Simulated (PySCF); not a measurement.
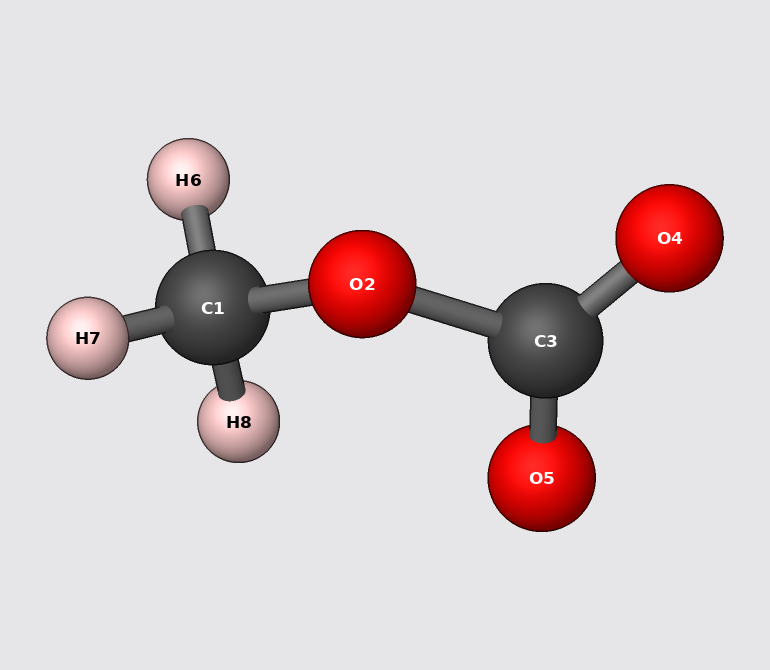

The questions are on isotropic NMR shieldings of the C atoms. Charge −1, singlet. Geometry: an image of a reaction path computed with GFN2-xTB, not a minimum. Method: GIAO PBE0/pcSseg-1 NMR shielding, non-relativistic, gas phase (PySCF 2.14.0).

Give the isotropic NMR shieldings of the C atoms atom by atom.

```json
{"atom": "C1", "σ (ppm)": "133.1"}
{"atom": "C3", "σ (ppm)": "30.6"}
```

Timing: the PBE0/pcSseg-1 NMR shielding run behind this (8 atoms in its input) took 3.5 s (wall time) on one thread of AMD EPYC 7B13, with a peak memory of 0.47 GiB. The host was shared with other jobs.
